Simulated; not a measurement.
CH4BFGe (SMILES [F][GeH]1[BH][CH2]1)

```xyz
8

F    -2.3292   -0.2577    0.3273
Ge   -0.9460    0.2489   -0.5839
B     0.6138    0.4238    0.8261
C     0.6706   -0.7062   -0.2290
H    -0.9369    1.5941   -1.3632
H     1.1579    0.9693    1.7609
H     1.4108   -0.6259   -0.9976
H     0.4512   -1.7033    0.2037
```

These are results of an electronic-structure code, SCF lc_wpbe, Gaussian basis, not measurements.

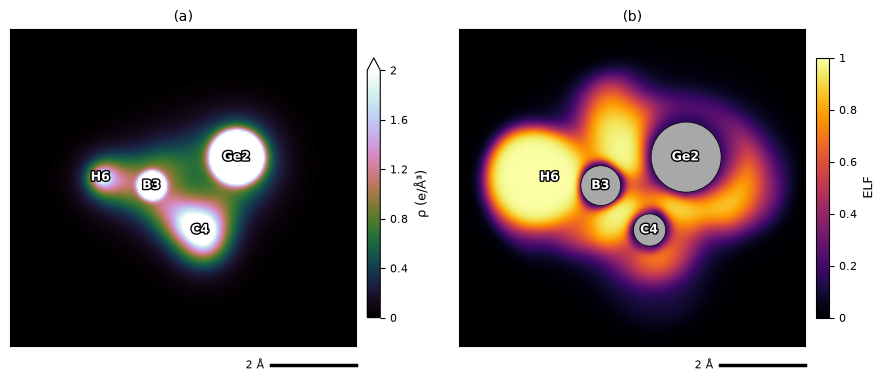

Figure 1. (a) total electron density; (b) ELF on the plane of atoms Ge2, B3 and H6. Grey discs cover the atomic cores in the ELF map.

What does the map show?

Answer.
- The plane passes through Ge, B, C and H nuclei.
- C–B (1.55 Å): ρ is about 1.4 e/Å³ halfway; the ELF peaks at about 0.95 between the atoms; localised, covalent bonding.
- C–Ge (1.91 Å): ρ is about 0.88 e/Å³ halfway; the ELF peaks at about 0.80 in the valence shell of C, 0.7 Å from its nucleus, and is about 0.55 at the midpoint.
- Ge–B (2.11 Å): ρ at the midpoint is about 0.66 e/Å³; the ELF peaks at about 0.80 in the valence shell of B, 0.8 Å from its nucleus, and is about 0.60 at the midpoint.
- B–H (1.21 Å): ρ at the midpoint is about 1.2 e/Å³; the ELF climbs to about 1 towards the hydrogen, as it does in any bond to H: an ordinary covalent bond to hydrogen.

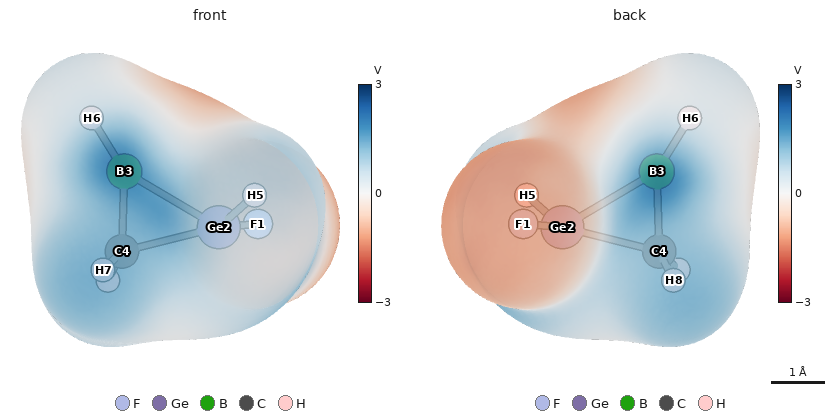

Figure 2. The electrostatic potential painted on the density surface at 0.002 e/bohr³, seen from the front and from behind; red is negative and blue positive.

Which sites attract a positive test charge, and which a negative one?

Answer. A positive charge is drawn to the negative regions and a negative charge to the positive ones. The most negative region (about −1.3 V) lies over F1, the most positive (about +2.0 V) over B3.

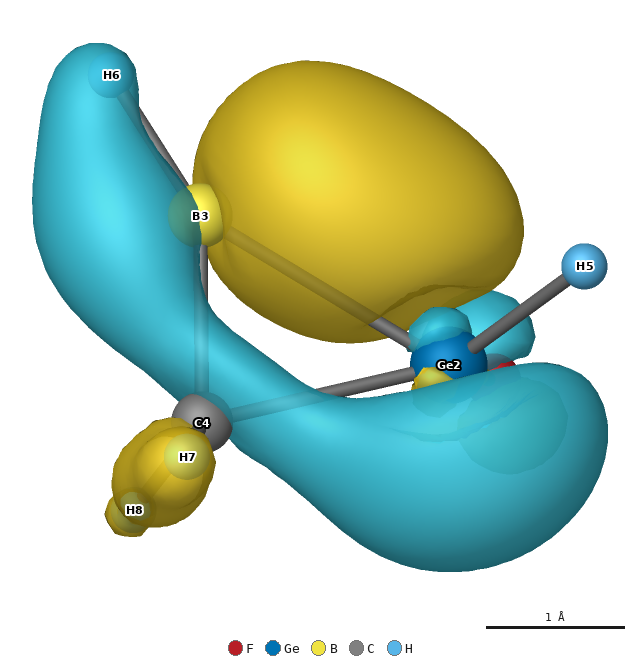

Figure 3. The HOMO at ±0.15 Å⁻³ᐟ² (yellow and cyan are the two phases), seen at a tilt.

What is the character of this orbital?

Answer. By Hirshfeld shares it lies mainly on Ge2 (about 40 %), B3 (about 35 %) and C4 (about 10 %). Its energy is −8.11 eV.

Cost: the run behind this (8 atoms in its input) took 4 s of wall time on one thread of Arm Neoverse V2. The host was shared, and the program was a development build.
